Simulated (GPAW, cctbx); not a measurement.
# Structure factors of TiPd by PBE, LDA, revPBE and r²SCAN

TiPd (space group Pm3̄m, No. 221), with a = 3.175 Å. The same cell was run with PBE, LDA, revPBE and r²SCAN in GPAW, and the bars show how far three structure factors of the conventional cell lie from those by PBE. The geometry is the one relaxed with PBE. Core electrons are frozen as in free atoms, for r²SCAN as in those by PBE.

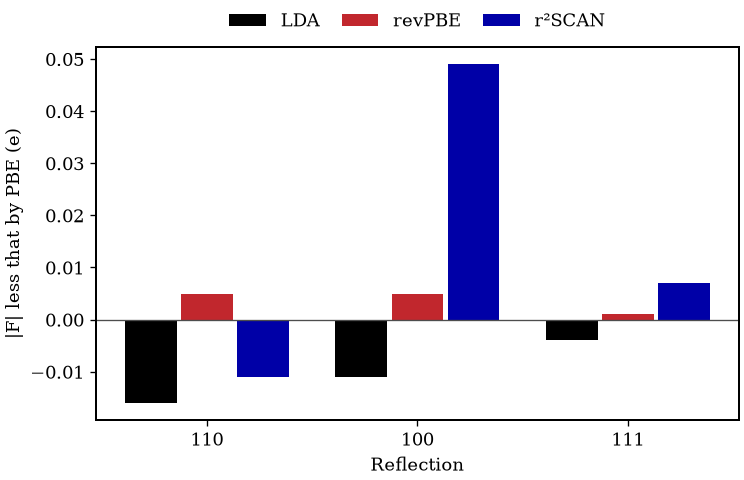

| functional | F(110) (e) | F(100) (e) | F(111) (e) |
| --- | --- | --- | --- |
| PBE | 50.749 | 22.206 | 18.920 |
| LDA | 50.733 | 22.195 | 18.916 |
| revPBE | 50.754 | 22.211 | 18.921 |
| r²SCAN | 50.738 | 22.255 | 18.927 |

The largest difference is 0.049 e, by r²SCAN on 100. For comparison, bonding itself changes |F| of 100 by −0.242 e with PBE, so the choice of functional is a small correction to it. The structure is taken as given: this run doesn't tell whether it is the form that the compound takes at room conditions.

Values given without a source come from calculations.

Run times and hardware (TiPd), on shared hosts:

| program | run | level | atoms | k-mesh | cutoff | hardware | runs | wall time |
| --- | --- | --- | --- | --- | --- | --- | --- | --- |
| GPAW | SCF and density | PBE | 2 | 7×7×7 | 450 eV | 4 MPI ranks of Arm Neoverse V2 | 1 | 5 s |
| cctbx | structure factors | – | – | – | – | 1 thread of Arm Neoverse V2 | 4 | 0.23 to 0.28 s each |
| GPAW | SCF and density | LDA | 2 | 7×7×7 | 450 eV | 4 MPI ranks of Arm Neoverse V2 | 1 | 5.5 s |
| GPAW | SCF and density | revPBE | 2 | 7×7×7 | 450 eV | 4 MPI ranks of Arm Neoverse V2 | 1 | 5.2 s |
| GPAW | SCF and density | r2SCAN | 2 | 7×7×7 | 450 eV | 4 MPI ranks of Arm Neoverse V2 | 1 | 9.3 s |

Each time is that of one step. Some steps read the files of earlier runs, which need not all be listed here.
